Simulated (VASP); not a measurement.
# States at the surface and inside: Cu(111)

A slab of 7 layers with Cu(111) faces, relaxed. Computed with PBEsol in VASP (a plane-wave cutoff of 330 eV and 15 × 15 × 1 k-points). The map gives each layer's density of states an atom. Energies come in steps of 0.2 eV.

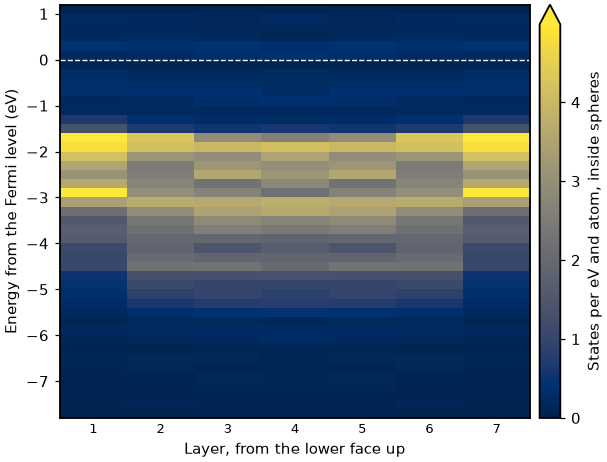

The filled d band is narrower in the outermost layers, with a standard deviation of 0.8 eV against 1.0 eV in the middle. The centre of the filled d band lies 0.5 eV higher in the outermost layers.

Measured cost: 13 s on 4 MPI ranks of Intel Xeon 6975P-C (Granite Rapids), shared host (VASP, SCF, PBEsol, Cu, 7 atoms, k-mesh 15×15×1, cutoff 330 eV).
